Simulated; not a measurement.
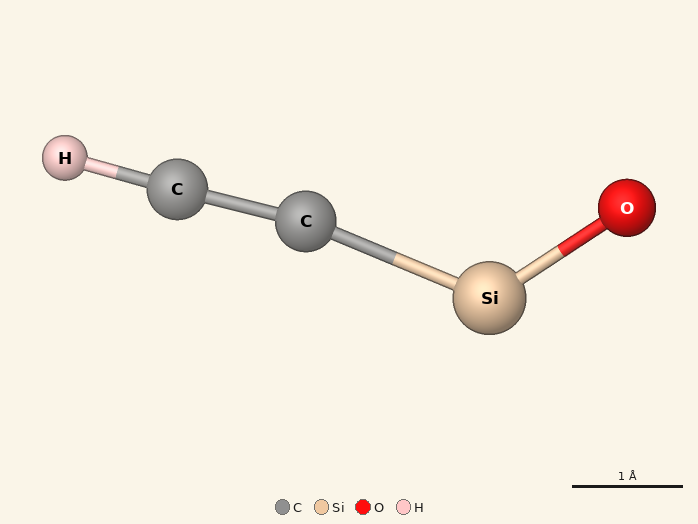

Depth is shown by fading: the farther an atom, the more it takes the colour of the background. The species is neutral and a spin doublet. Computed geometry: PBE0-D4/def2-TZVP optimisation. No frequency run is at hand to confirm it as a minimum. Masses are those of the most abundant isotopes; constants are for the rigid equilibrium geometry.

**What kind of rotor is it, and what are its rotational constants in GHz?**

An asymmetric top (Cs): A = 46.7, B = 3.30, C = 3.08 GHz. Ray's parameter κ is −0.99, close to the prolate limit.

The PBE0-D4/def2-TZVP run behind this (5 atoms in its input) took 21 s on 2 threads of Intel Xeon 6975P-C. The host was shared, and the program was a development build.
